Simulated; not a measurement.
# Emission and its phonon sideband

A model of a colour centre with displaced harmonic modes; the modes are chosen for illustration and stand for no material. The left panel shows four vibrations and how strongly an electronic transition excites each, the right one the spectrum that follows at 0 K. The transition without any vibration lies at 3.541 eV (dashed).

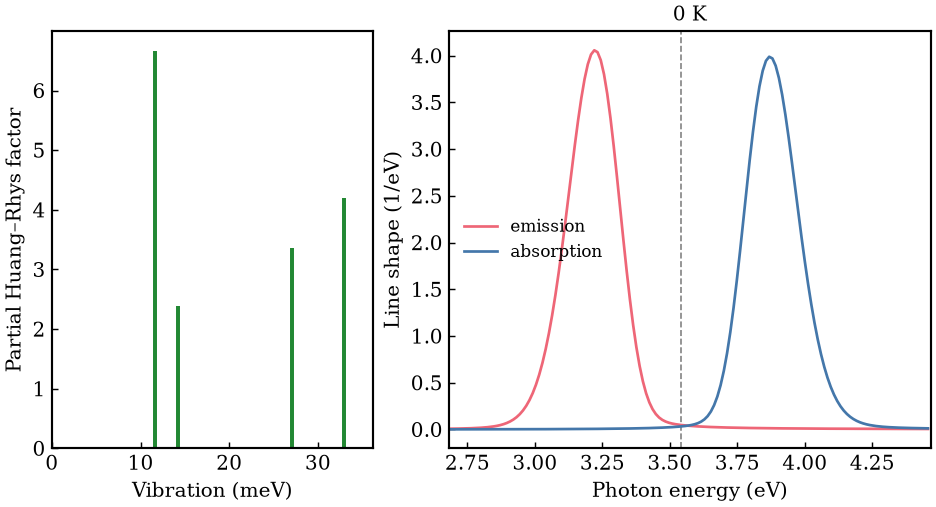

The Huang–Rhys factors add up to 16.61, the mean number of quanta that the transition leaves behind at low temperature. The mode at 32.9 meV carries the largest part of the relaxation energy, which is 0.34 eV in all. At absolute zero the zero-phonon line has a share exp(−16.61) = 6.1 × 10⁻⁸ of the line shape, before the factor of the photon energy that emission and absorption add, so the spectrum is all sideband. Emission peaks at 3.220 eV and absorption at 3.868 eV, on either side of the zero-phonon line.

Unless a measurement is named, the values are calculated.

Run time: 0.63 s on 1 thread of Arm Neoverse N1, shared host (sum-sidebands (post-processing)).
